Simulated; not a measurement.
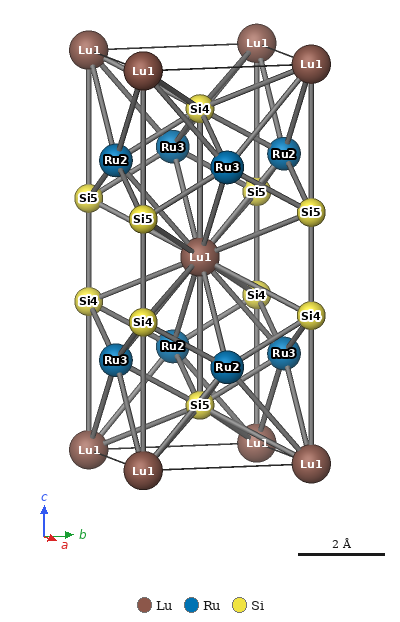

Figure 1. The input geometry (ball-and-stick view of the cell 2 times as large as that of the calculation, set on its symmetry axes, seen slightly off an axis; atoms are numbered from 1 in the order of the input). An atom can appear more than once, as a periodic image.

## Single-point calculation, with input and output: LuRu$_{2}$Si$_{2}$

The run: single-point calculation of LuRu$_{2}$Si$_{2}$ (I4/mmm, 5 atoms in the cell). Method and program: DFT, PBE, plane waves, PAW, spin-orbit coupling.

The structure was built on a prototype by a generator; it need not be a known phase. Figures and captions count atoms from 1; the log counts them from 0 in places.

Input
```yaml
crystal:
  lattice:
    - [-2.0650625314, 2.0650625314, 4.7074871169]
    - [2.0650625314, -2.0650625314, 4.7074871169]
    - [2.0650625314, 2.0650625314, -4.7074871169]
  atoms:
    - { symbol: Lu, position: [0.0, 0.0, 0.0] }
    - { symbol: Ru, position: [0.75, 0.25, 0.5] }
    - { symbol: Ru, position: [0.25, 0.75, 0.5] }
    - { symbol: Si, position: [0.3710145081, 0.3710145081, 0.0] }
    - { symbol: Si, position: [0.6289854919, 0.6289854919, 0.0] }
basis:
  ecutwfc: 420
  ecutrho_ratio: 4
kpoints:
  mp_grid: { grid: [8, 8, 8] }
hamiltonian:
  xc: pbe
scf:
  occupations: { method: fermi_dirac, width: 0.15 }
output:
  forces: true
  stress: true
magnetization:
  noncollinear: true
  spin_orbit: true
```

Launch command:
```bash
dft run input.yaml --threads 8 --pin off --max-ram 15360MiB --backend cpu --events-out ev --progress --plain --runs-dir out
```

The program's output
```
band count auto-derived: 80 (N_el = 65.0; filled up to band 65; 78 by the electrons, moments and atoms)
Engine: dft, aarch64-unknown-linux-gnu
Pseudopotentials: kind: paw_fr
Pseudopotential: Lu, paw_fr, valence charge 25, recommended cutoff 420 eV (normal), Lu.paw#standard-fr
Pseudopotential: Ru, paw_fr, valence charge 16, recommended cutoff 420 eV (normal), Ru.paw#standard-fr
Pseudopotential: Si, paw_fr, valence charge 4, recommended cutoff 420 eV (normal), Si.paw#standard-fr
Functional definition: PBE
  parameter kappa = 0.804
  parameter beta = 0.06672455060314922
  exchange = pbe_x(kappa = kappa, mu = beta*pi^2/3)
  correlation = pbe_c(beta = beta)
non-collinear run that drives no moment, with spin-orbit: no starting moment large enough to seed its density (crystal.atoms[].spin), no starting occupations that ask for one, no magnetisation constraint and no magnetic field, so the semilocal B_xc is pinned to zero
Crystal: 5 atoms, lattice volume = 80.300 Å³
Basis set: ecut = 420 eV, 1555 PW (Γ), exchange–correlation on 80×80×80 points (8 copies of the dense FFT grid, shifted against one another)
Bands: 80, of which v1, the nominal top of the filled ones, is band 65 counted from 1 (64 counted from 0)
Symmetry: 16 space group operations + 16 with time reversal
Magnetic group: BNS 139.532 (UNI 1192), of the structure as read, at distance tolerance 4.3e-5 Å
k-points: 59 of 512
Projection manifold: j_resolved (fully-relativistic pseudo-atomic orbitals)
Non-local potential: Lu, projectors of the file, l = 0: 3, l = 1: 4, l = 2: 4, l = 3: 6
Non-local potential: Ru, projectors of the file, l = 0: 3, l = 1: 4, l = 2: 4, l = 3: 2
Non-local potential: Si, projectors of the file, l = 0: 2, l = 1: 4, l = 2: 4
PAW form: soft (Blöchl's): semilocal exchange-correlation on the pseudo side does not see the compensation charge
PAW one-centre angular grid: Lu, 590 points (default); XC on 64 Gauss nodes
PAW one-centre angular grid: Ru, 590 points (default); XC on 64 Gauss nodes
PAW one-centre angular grid: Si, 110 points (default); XC on 64 Gauss nodes
Initial density: superposition of atomic densities (chi_scale 0.1, normalization cell, long waves kept (reshape's long-wave potential 0.00 eV rms))
Initial wavefunctions: pseudopotential atomic-orbital guess
Functional: x = pbe(κ = 0.804, μ = 0.2195149727645171), c = pbe(β = 0.06672455060314922)
SCF iter   1: F=—  HF=-27794.352173 eV  |F-HF|=—  |Δ(HF+E_count)|=         —  Δρ=1.98e-1  dr2=5.92e1  dr2_m=0.00e0 (ungated)  ethr=3.10e-3  |M|=0.00e0 ∫|m|=0.00e0 μB  |m|>n=0.0e0 m-floor=0.0e0 τ_xc=0.0e0  β_m=0.30  ⟨swp⟩=7.6  Hψ=13065  notcnv=0
preconditioner: auto → Kerker (q_TF=auto, 2.634 Å⁻¹)  [metal: Δε(μ)=0.050 eV  Ē_g=8.234 eV  σ=0.150 eV  W_gap=0.08  n_scr=30 (ndim 8)  ℏωp=26.5 eV  f_vac=0.000  D(μ)=3.52/eV (n_scr^D=32)]
spin=Noncollinear: Kerker preconditioning applied to the charge; magnetization (m_x, m_y, m_z) channels mix plain (no charge-response kernel on spin).
SCF iter   2: F=—  HF=-27786.937811 eV  |F-HF|=—  |Δ(HF+E_count)|=    7.41e0  Δρ=6.91e-2  dr2=5.97e0  dr2_m=0.00e0 (ungated)  ethr=3.10e-3  |M|=0.00e0 ∫|m|=0.00e0 μB  |m|>n=0.0e0 m-floor=0.0e0 τ_xc=0.0e0  β_m=0.37  ⟨swp⟩=5.2  Hψ=5940  notcnv=0
SCF iter   3: F=—  HF=-27786.029642 eV  |F-HF|=—  |Δ(HF+E_count)|=   9.08e-1  Δρ=2.58e-2  dr2=3.32e-1  dr2_m=0.00e0 (ungated)  ethr=3.10e-3  |M|=0.00e0 ∫|m|=0.00e0 μB  |m|>n=0.0e0 m-floor=0.0e0 τ_xc=0.0e0  β_m=0.44  ⟨swp⟩=4.4  Hψ=5220  notcnv=0  defer=12
SCF iter   4: F=—  HF=-27786.028530 eV  |F-HF|=—  |Δ(HF+E_count)|=   1.11e-3  Δρ=1.51e-2  dr2=1.10e-1  dr2_m=0.00e0 (ungated)  ethr=5.11e-4  |M|=0.00e0 ∫|m|=0.00e0 μB  |m|>n=0.0e0 m-floor=0.0e0 τ_xc=0.0e0  β_m=0.70  ⟨swp⟩=2.7  Hψ=4963  notcnv=0  defer=40
SCF iter   5: F=—  HF=-27786.053060 eV  |F-HF|=—  |Δ(HF+E_count)|=   2.45e-2  Δρ=2.89e-3  dr2=5.74e-3  dr2_m=0.00e0 (ungated)  ethr=1.70e-4  |M|=0.00e0 ∫|m|=0.00e0 μB  |m|>n=0.0e0 m-floor=0.0e0 τ_xc=0.0e0  β_m=0.85  ⟨swp⟩=2.7  Hψ=4912  notcnv=0  defer=62
SCF iter   6: F=—  HF=-27786.052195 eV  |F-HF|=—  |Δ(HF+E_count)|=   8.65e-4  Δρ=2.87e-3  dr2=7.83e-3  dr2_m=0.00e0 (ungated)  ethr=8.82e-6  |M|=0.00e0 ∫|m|=0.00e0 μB  |m|>n=0.0e0 m-floor=0.0e0 τ_xc=0.0e0  β_m=0.83  ⟨swp⟩=3.0  Hψ=5722  notcnv=0  defer=62
SCF iter   7: F=—  HF=-27786.050960 eV  |F-HF|=—  |Δ(HF+E_count)|=   1.23e-3  Δρ=4.11e-4  dr2=2.13e-4  dr2_m=0.00e0 (ungated)  ethr=8.82e-6  |M|=0.00e0 ∫|m|=0.00e0 μB  |m|>n=0.0e0 m-floor=0.0e0 τ_xc=0.0e0  β_m=0.91  ⟨swp⟩=2.5  Hψ=3960  notcnv=0  defer=62
SCF iter   8: F=—  HF=-27786.050980 eV  |F-HF|=—  |Δ(HF+E_count)|=   2.01e-5  Δρ=1.66e-4  dr2=3.12e-5  dr2_m=0.00e0 (ungated)  ethr=3.28e-7  |M|=0.00e0 ∫|m|=0.00e0 μB  |m|>n=0.0e0 m-floor=0.0e0 τ_xc=0.0e0  β_m=0.96  ⟨swp⟩=2.9  Hψ=4524  notcnv=0  defer=62
SCF iter   9: F=—  HF=-27786.050911 eV  |F-HF|=—  |Δ(HF+E_count)|=   6.96e-5  Δρ=4.51e-5  dr2=3.81e-6  dr2_m=0.00e0 (ungated)  ethr=4.80e-8  |M|=0.00e0 ∫|m|=0.00e0 μB  |m|>n=0.0e0 m-floor=0.0e0 τ_xc=0.0e0  β_m=0.98  ⟨swp⟩=2.3  Hψ=4081  notcnv=0  defer=62
SCF iter  10: F=—  HF=-27786.050910 eV  |F-HF|=—  |Δ(HF+E_count)|=   7.99e-7  Δρ=2.14e-5  dr2=5.71e-7  dr2_m=0.00e0 (ungated)  ethr=5.86e-9  |M|=0.00e0 ∫|m|=0.00e0 μB  |m|>n=0.0e0 m-floor=0.0e0 τ_xc=0.0e0  β_m=0.99  ⟨swp⟩=2.0  Hψ=4151  notcnv=0  defer=62
SCF iter  11: F=-27786.050910 eV  HF=-27786.050910 eV  |F-HF|=6.10e-8  |Δ(HF+E_count)|=   8.77e-8  Δρ=8.60e-6  dr2=7.69e-8  dr2_m=0.00e0 (ungated)  ethr=1.54e-10  |M|=0.00e0 ∫|m|=0.00e0 μB  |m|>n=0.0e0 m-floor=0.0e0 τ_xc=0.0e0  ⟨swp⟩=6.0  Hψ=12004  notcnv=0
SCF 1 converged in 11 iterations: F = -27786.050910 eV  dr2 = 7.69e-8
  greatest PAW one-centre occupation: 0.998 electrons in one spin orbital (limit 2), on the Ru atom at site 2 (counted from 0), in its partial waves of l = 0
```

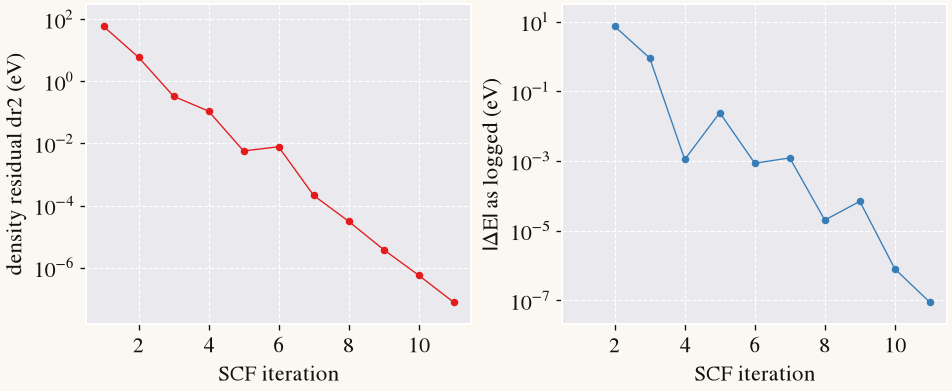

Figure 2. Convergence of the self-consistent field: density residual dr2 and size of the energy change against the SCF iteration. The residual falls almost steadily, with no more than small rises.

```
SCF converged after 11 iterations
Magnetization: |M| = 0.0000 μB,  M = (+0.0000, +0.0000, +0.0000) μB
Absolute magnetization: 0.0000 μB (∫|m|)
  site 0: m = (+0.0000, +0.0000, +0.0000) μB, |m| = 0.0000 μB  (R = 1.29 Å)
  site 1: m = (+0.0000, +0.0000, +0.0000) μB, |m| = 0.0000 μB  (R = 0.97 Å)
  site 2: m = (+0.0000, +0.0000, +0.0000) μB, |m| = 0.0000 μB  (R = 0.97 Å)
  site 3: m = (+0.0000, +0.0000, +0.0000) μB, |m| = 0.0000 μB  (R = 0.97 Å)
  site 4: m = (+0.0000, +0.0000, +0.0000) μB, |m| = 0.0000 μB  (R = 0.97 Å)
Free energy (F): -27786.050910 eV
Harris-Foulkes:  -27786.050910 eV  (|F-HF|=6.10e-8)
Internal energy: -27785.872859 eV  (E = F + TS)
E sigma→0 (E₀):  -27785.961884 eV
Entropy (-TS):   -0.178051 eV (-35.610 meV/atom)
Fermi energy:    16.337243 eV
--- Per-component energies (eV) ---
  E_band       = -167.051613
  E_kinetic    = 1541.263169
  E_local      = -10359.683196  (includes V_loc(G=0)·N_el)
  E_nonlocal   = 1313.269310
  E_hartree    = 4136.272342
  E_xc         = -715.144306
  E_vxc        = -837.634858  (∫ρ·V_xc dr)
  E_paw        = -15341.747969  (= ΣΔE_a)
  E_vpaw       = -96.832895  (= ΣTr[D̂ρ^β])
  E_aug_tail   = -0.000304  (compensation charges beyond the density's cutoff)
  E_ewald      = -8360.101904
  E_smearing   = -0.178051  (= −TS)
  E_closure    = 0.000000  (closes the sum)
  Σ components = -27786.050910   (vs F -27786.050910, Δ=0.00e0)
--- Forces (eV/Å), atoms counted from 1 ---
  atom   1  Lu     0.00000000     0.00000000     0.00000000
  atom   2  Ru     0.00000000    -0.00000000     0.00000000
  atom   3  Ru     0.00000000    -0.00000000     0.00000000
  atom   4  Si     0.00000000    -0.00000000     0.12195563
  atom   5  Si    -0.00000000    -0.00000000    -0.12195563
  max |Σ_I F_I| component: 2.78e-17 eV/Å
--- Stress (GPa, compression-positive) ---
        3.132680       0.000000       0.000000
        0.000000       3.132680       0.000000
       -0.000000      -0.000000       3.670002
  P = ⅓ Tr σ = 3.3118 GPa (33.118 kbar)
```

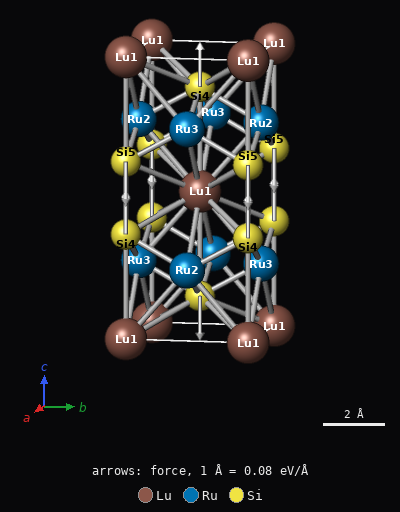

Figure 3. Forces on the atoms as white arrows (ball-and-stick view of the cell 2 times as large as that of the calculation, set on its symmetry axes, seen slightly off an axis; atoms are numbered from 1 in the order of the input). The largest act on Si4, Si5 (0.12 eV/Å). The geometry is not a stationary point of this energy.

Key numbers

- outcome: converged
- space group (tolerance 0.01 Å): I4/mmm (139)
- electrons treated: 65
- free energy: −27786.0509 eV
- Fermi energy: 16.337 eV
- net moment of the cell: 0.00 μB
- integrated absolute moment: 0.00 μB
- pressure: 3.31 GPa
- largest force (length of the vector): 0.122 eV/Å
- hardware: 8 threads of Arm Neoverse V1, 112 GiB of memory available, shared host
- wall time: 16 s (CPU time 2 min)
- peak memory: 1.5 GiB

Notes

Settings chosen away from the usual ones: scf.occupations.method = "fermi_dirac", scf.occupations.width = 0.15.
